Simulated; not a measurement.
Input

```
crystal:
  lattice:
    - [4.0241507464, 0.0, 0.0]
    - [-2.0120753732, 3.4850167751, 0.0]
    - [0.0, 0.0, 17.5876032305]
  atoms:
    - { symbol: Ga, position: [0.3333333333, 0.6666666667, 0.2608430023] }
    - { symbol: As, position: [0.6666666667, 0.3333333333, 0.2274329224] }
    - { symbol: Br, position: [0.3333333333, 0.6666666667, 0.4314176941], spin: 1.0 }
basis:
  ecutwfc: 420
kpoints:
  mp_grid: { grid: [9, 9, 1] }
hamiltonian:
  xc: pbe
  pseudopotentials: { kind: paw, paw: { folder: soft_1 } }
  dispersion: d3bj
scf:
  occupations: { method: gaussian, width: 0.05 }
output:
  forces: true
  eigenvalues: true
  populations: true
  write_density: true
  write_potential: true
  elf: true
  volumetric_format: npy
magnetization:
  spin_polarized: true
efield:
  axis: 3
  dipole_correction: true
  ramp_width: 0.04
```

Run with:

```sh
dft run input.yaml --threads 1 --pin off --max-ram 3072MiB --backend cpu --events-out ev --progress --plain --runs-dir out
```

A point of a scan over the structure, not its minimum; not relaxed (largest force 1.3 eV/Å); PAW files of the earlier set (soft_1); spin-polarised.

Method: DFT PBE+D3(BJ), scalar-relativistic, plane waves, PAW.

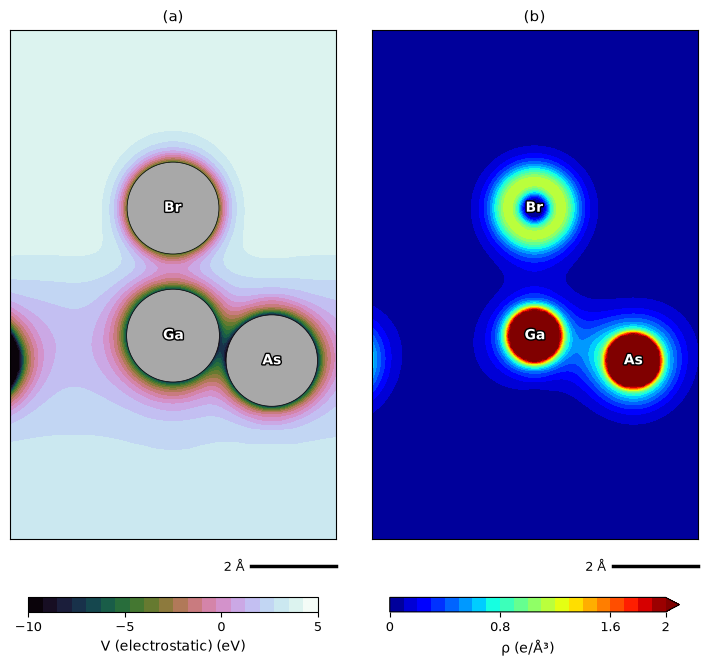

GaAsBr (slab). (a) electrostatic potential (local pseudopotential plus Hartree) felt by an electron; (b) valence electron density on the (110) plane of the calculation cell, a cut from vacuum to vacuum. Grey discs cover the atomic cores in the potential map.

> Interpret the plot.

- Atoms in the plane: Ga, As and Br.
- Ga–As (2.40 Å): ρ is about 0.53 e/Å³ halfway.
- Ga–Br (3.00 Å): ρ is about 0.2 e/Å³ halfway, with its minimum of 0.17 e/Å³ about 1.3 Å from Ga.
- The density dies away to nearly zero in the vacuum.

The PBE+D3(BJ) single point behind this (3 atoms in its input) took 30 s (wall time) on one thread of Arm Neoverse V1, with a peak memory of 0.45 GiB. The host was shared, so the time is rough. The program was a development build.
